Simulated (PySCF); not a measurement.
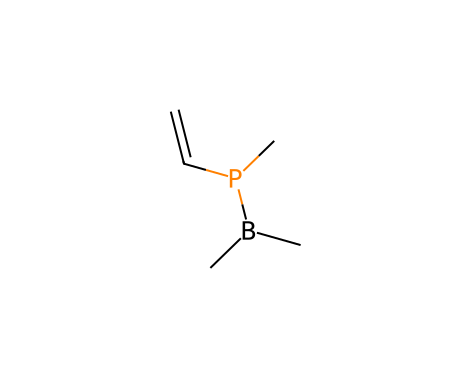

The computed structure is the end point of a GFN2-xTB optimisation. No frequency run is at hand to confirm it as a minimum. Level of theory: CAM-B3LYP/def2-SVPD, gas phase (PySCF 2.14.0). Excitations: vertical, linear response.

Computed properties:

The species is C5H12BP (`C=CP(C)B(C)C`).
- dipole moment: 1.15 D
- HOMO energy (Kohn–Sham orbital): −7.40 eV
- LUMO energy (Kohn–Sham orbital): 0.19 eV
- HOMO–LUMO gap: 7.60 eV
- mean static polarisability: 102.6 bohr³
- lowest vertical singlet excitation: 4.47 eV
- its oscillator strength: 0.054
- brightest of the 8 lowest singlets: 5.43 eV
- its oscillator strength: 0.13

The geometry is semi-empirical. Around B, P such bond lengths and angles can be off by a tenth of an ångström or more and by several degrees, and values that hang on the shape move with them.

Timing: the TDDFT CAM-B3LYP/def2-SVPD run behind this (19 atoms in its input) took 78 s of wall time on one thread (processor not recorded).
